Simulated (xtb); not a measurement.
**Run report: C2HF2OSi, geometry relaxation (part 1 of 3)**

C2HF2OSi, multiplicity 2, computed with GFN2-xTB (xtb 6.7.1).

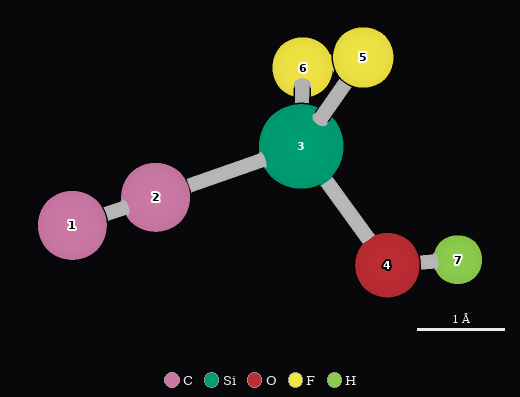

Fig. 1: The structure as given in the input (ball-and-stick view, seen at a tilt; atoms are numbered from 1 in the order of the input).

## The input (coord)
```
$coord
      0.452098078055     -3.257434304585      4.080221059247  c
      0.314355940831     -1.770182049982      2.600735579016  c
      0.313354385985      0.582942714925     -0.076609497092  si
     -2.136240897583     -0.173061118493     -2.054510242693  o
      2.951941179278      0.552026795526     -1.713433574459  f
      0.280227487021      3.467137212635      0.688559508030  f
     -2.535369952365      0.799240767149     -3.358723624865  h
$end
```

## File xtb.inp
```
$opt
   engine=rf
$end
```

Run as:
```bash
xtb coord -u 1 -o tight --input xtb.inp > xtb.out 2> xtb.err
```

## The program's output
```
* xtb version 6.7.1
   ID    Z sym.   atoms
    1    6 c      1, 2
    2   14 si     3
    3    8 o      4
    4    9 f      5, 6
    5    1 h      7

           -------------------------------------------------
          |                Calculation Setup                |
           -------------------------------------------------

          program call               : xtb coord -u 1 -o tight --input xtb.inp
          coordinate file            : coord
          omp threads                :                     1

           -------------------------------------------------
          |                 G F N 2 - x T B                 |
           -------------------------------------------------

      * Hamiltonian:
        H0-scaling (s, p, d)           1.850000    2.230000    2.230000
        zeta-weighting                 0.500000
      * Dispersion:
        s8                             2.700000
        a1                             0.520000
        a2                             5.000000
        s9                             5.000000
      * Repulsion:
        kExp                           1.500000    1.000000
        rExp                           1.000000
      * Coulomb:
        alpha                          2.000000
        third order                    shell-resolved
        anisotropic                    true
        a3                             3.000000
        a5                             4.000000
        cn-shift                       1.200000
        cn-exp                         4.000000
        max-rad                        5.000000

          ...................................................
          :                      SETUP                      :
          :.................................................:
          :  # basis functions                  31          :
          :  # atomic orbitals                  30          :
          :  # shells                           14          :
          :  # electrons                        33          :
          :  max. iterations                   250          :
          :  Hamiltonian                  GFN2-xTB          :
          :  restarted?                      false          :
          :  GBSA solvation                  false          :
          :  PC potential                    false          :
          :  electronic temp.          300.0000000     K    :
          :  accuracy                    1.0000000          :
          :  -> integral cutoff          0.2500000E+02      :
          :  -> integral neglect         0.1000000E-07      :
          :  -> SCF convergence          0.1000000E-05 Eh   :
          :  -> wf. convergence          0.1000000E-03 e    :
          :  Broyden damping             0.4000000          :
          :  net charge                          0          :
          :  unpaired electrons                  1          :
          ...................................................

 iter      E             dE          RMSdq      gap      omega  full diag
   1    -20.1945738 -0.201946E+02  0.857E+00    5.31       0.0  T
   2    -20.2533001 -0.587263E-01  0.483E+00    4.68       1.0  T
   3    -20.2504639  0.283618E-02  0.185E+00    5.06       1.0  T
   4    -20.2551264 -0.466254E-02  0.105E+00    4.58       1.0  T
   5    -20.2619026 -0.677618E-02  0.427E-01    4.79       1.0  T
   6    -20.2619696 -0.669430E-04  0.281E-01    4.86       1.0  T
   7    -20.2624343 -0.464767E-03  0.610E-02    4.82       1.0  T
   8    -20.2624259  0.845557E-05  0.471E-02    4.83       1.0  T
   9    -20.2624356 -0.967791E-05  0.694E-03    4.82       5.4  T
  10    -20.2624358 -0.207970E-06  0.249E-03    4.82      15.2  T
  11    -20.2624358 -0.450001E-08  0.161E-03    4.82      23.4  T
  12    -20.2624358 -0.135337E-07  0.250E-04    4.82     151.2  T
  13    -20.2624358 -0.218805E-09  0.800E-05    4.82     472.2  T

   *** convergence criteria satisfied after 13 iterations ***

         #    Occupation            Energy/Eh            Energy/eV
      -------------------------------------------------------------
         1        2.0000           -0.9149276             -24.8964
       ...           ...                  ...                  ...
        11        2.0000           -0.5225274             -14.2187
        12        2.0000           -0.5177719             -14.0893
        13        2.0000           -0.5094084             -13.8617
        14        2.0000           -0.4998654             -13.6020
        15        2.0000           -0.4716002             -12.8329
        16        2.0000           -0.4712510             -12.8234
        17        1.0000           -0.4035838             -10.9821 (HOMO)
        18                         -0.2263739              -6.1599 (LUMO)
        19                         -0.2213313              -6.0227
        20                         -0.1369277              -3.7260
        21                         -0.0988692              -2.6904
        22                         -0.0891068              -2.4247
       ...                                ...                  ...
        30                          1.6859031              45.8758
      -------------------------------------------------------------
                  HL-Gap            0.1772099 Eh            4.8221 eV
             Fermi-level           -0.3761981 Eh          -10.2369 eV

 SCC (total)                   0 d,  0 h,  0 min,  0.013 sec
 SCC setup                      ...        0 min,  0.000 sec (  1.157%)
 Dispersion                     ...        0 min,  0.000 sec (  0.476%)
 classical contributions        ...        0 min,  0.000 sec (  0.173%)
 integral evaluation            ...        0 min,  0.002 sec ( 14.486%)
 iterations                     ...        0 min,  0.007 sec ( 53.545%)
 molecular gradient             ...        0 min,  0.004 sec ( 28.023%)
 printout                       ...        0 min,  0.000 sec (  1.920%)

         :::::::::::::::::::::::::::::::::::::::::::::::::::::
         ::                     SUMMARY                     ::
         :::::::::::::::::::::::::::::::::::::::::::::::::::::
         :: total energy             -19.996467134834 Eh    ::
         :: gradient norm              0.372986752114 Eh/a0 ::
         :: HOMO-LUMO gap              4.822126055997 eV    ::
         ::.................................................::
         :: SCC energy               -20.262433172101 Eh    ::
         :: -> isotropic ES            0.063294312674 Eh    ::
         :: -> anisotropic ES          0.000786341902 Eh    ::
         :: -> anisotropic XC         -0.000980052166 Eh    ::
         :: -> dispersion             -0.004324729785 Eh    ::
         :: repulsion energy           0.265966037268 Eh    ::
         :: add. restraining           0.000000000000 Eh    ::
         :: total charge              -0.000000000000 e     ::
         :::::::::::::::::::::::::::::::::::::::::::::::::::::

      -----------------------------------------------------------
     |                   =====================                   |
     |                        A N C O P T                        |
     |                   =====================                   |
     |               Approximate Normal Coordinate               |
     |                Rational Function Optimizer                |
      -----------------------------------------------------------
      -----------------------------------------------------------
     |                   =====================                   |
     |                        A N C O P T                        |
     |                   =====================                   |
     |               Approximate Normal Coordinate               |
     |                Rational Function Optimizer                |
      -----------------------------------------------------------

          ...................................................
          :                      SETUP                      :
          :.................................................:
          :   optimization level             tight          :
          :   max. optcycles                   200          :
          :   ANC micro-cycles                  20          :
          :   degrees of freedom                15          :
          :.................................................:
          :   RF solver                   davidson          :
          :   write xtbopt.log                true          :
          :   linear?                        false          :
          :   energy convergence         0.1000000E-05 Eh   :
          :   grad. convergence          0.8000000E-03 Eh/α :
          :   maxmium RF displ.          1.0000000          :
          :   Hlow (freq-cutoff)         0.1000000E-01      :
          :   Hmax (freq-cutoff)         5.0000000          :
          :   S6 in model hess.         20.0000000          :
          ...................................................

generating ANC from exact Hessian ...
Using Lindh-Hessian (1995)
 Shifting diagonal of input Hessian by    9.3286148631490980E-003
 Lowest  eigenvalues of input Hessian
    0.000000    0.000000    0.000000    0.000000    0.000000    0.000000
    0.010000    0.037956    0.047700    0.060526    0.082382    0.137574
    0.193854    0.225132    0.269253    0.493219    0.961808    1.533495
 Highest eigenvalues
    0.493219    0.961808    1.533495    1.730880    1.936978    2.525203

........................................................................
.............................. CYCLE    1 ..............................
........................................................................

 iter      E             dE          RMSdq      gap      omega  full diag
   1    -20.2624358 -0.202624E+02  0.175E-05    4.82       0.0  T
   2    -20.2624358 -0.504485E-12  0.974E-06    4.82    3881.5  T
   3    -20.2624358 -0.646594E-12  0.687E-06    4.82    5504.1  T
     SCC iter.                  ...        0 min,  0.003 sec
     gradient                   ...        0 min,  0.005 sec
 * total energy  :   -19.9964671 Eh     change       -0.3340617E-10 Eh
   gradient norm :     0.3729870 Eh/α   predicted     0.0000000E+00 (-100.00%)
   displ. norm   :     0.1712071 α      lambda       -0.6051698E-01
   maximum displ.:     0.1281526 α      in ANC's #15, #12, #13, ...

........................................................................
.............................. CYCLE    2 ..............................
........................................................................

 iter      E             dE          RMSdq      gap      omega  full diag
   1    -20.1952287 -0.201952E+02  0.695E-01    4.59       0.0  T
   2    -20.1941286  0.110006E-02  0.519E-01    4.67       1.0  T
   3    -20.1942216 -0.929753E-04  0.554E-01    4.57       1.0  T
   4    -20.1958463 -0.162475E-02  0.186E-01    4.61       1.0  T
   5    -20.1958724 -0.260756E-04  0.286E-02    4.62       1.3  T
   6    -20.1958714  0.955440E-06  0.221E-02    4.62       1.7  T
   7    -20.1958735 -0.202167E-05  0.609E-03    4.62       6.2  T
   8    -20.1958736 -0.141861E-06  0.932E-04    4.62      40.5  T
   9    -20.1958736 -0.123976E-08  0.396E-04    4.62      95.3  T
     SCC iter.                  ...        0 min,  0.004 sec
     gradient                   ...        0 min,  0.004 sec
 * total energy  :   -20.0236755 Eh     change       -0.2720840E-01 Eh
   gradient norm :     0.0759618 Eh/α   predicted    -0.3114542E-01 (  14.47%)
   displ. norm   :     0.1023639 α      lambda       -0.4374381E-02
   maximum displ.:     0.0747234 α      in ANC's #6, #11, #1, ...

........................................................................
.............................. CYCLE    3 ..............................
........................................................................

 iter      E             dE          RMSdq      gap      omega  full diag
   1    -20.2081130 -0.202081E+02  0.368E-01    4.68       0.0  T
   2    -20.2081334 -0.204822E-04  0.186E-01    4.65       1.0  T
   3    -20.2079204  0.213023E-03  0.213E-01    4.69       1.0  T
   4    -20.2082002 -0.279732E-03  0.911E-02    4.66       1.0  T
   5    -20.2082075 -0.731877E-05  0.173E-02    4.66       2.2  T
   6    -20.2082088 -0.135459E-05  0.127E-02    4.66       3.0  T
   7    -20.2082093 -0.490536E-06  0.374E-03    4.66      10.1  T
   8    -20.2082093 -0.247202E-07  0.629E-04    4.66      60.1  T
   9    -20.2082093 -0.419220E-09  0.252E-04    4.66     150.1  T
     SCC iter.                  ...        0 min,  0.004 sec
     gradient                   ...        0 min,  0.004 sec
 * total energy  :   -20.0268629 Eh     change       -0.3187318E-02 Eh
   gradient norm :     0.0396746 Eh/α   predicted    -0.2210107E-02 ( -30.66%)
   displ. norm   :     0.0857149 α      lambda       -0.1951530E-02
   maximum displ.:     0.0573996 α      in ANC's #6, #11, #3, ...

........................................................................
.............................. CYCLE    4 ..............................
........................................................................

 iter      E             dE          RMSdq      gap      omega  full diag
   1    -20.2198531 -0.202199E+02  0.417E-01    4.74       0.0  T
   2    -20.2198427  0.103872E-04  0.218E-01    4.71       1.0  T
   3    -20.2195432  0.299472E-03  0.244E-01    4.75       1.0  T
   4    -20.2199509 -0.407720E-03  0.952E-02    4.72       1.0  T
   5    -20.2199651 -0.141884E-04  0.156E-02    4.72       2.4  T
   6    -20.2199666 -0.146390E-05  0.807E-03    4.72       4.7  T
   7    -20.2199668 -0.190447E-06  0.232E-03    4.72      16.3  T
   8    -20.2199668 -0.426423E-08  0.487E-04    4.72      77.7  T
   9    -20.2199668 -0.248001E-09  0.223E-04    4.72     169.5  T
     SCC iter.                  ...        0 min,  0.004 sec
     gradient                   ...        0 min,  0.004 sec
 * total energy  :   -20.0277613 Eh     change       -0.8984195E-03 Eh
   gradient norm :     0.0104740 Eh/α   predicted    -0.9829320E-03 (   9.41%)
   displ. norm   :     0.0631400 α      lambda       -0.1686957E-03
   maximum displ.:     0.0575558 α      in ANC's #1, #5, #8, ...
```

The xtb run behind this (7 atoms in its input) needed 0.37 s of wall time on one thread of Intel Xeon at 2.5 GHz (Skylake/Cascade Lake). The host was shared, so the time is rough.
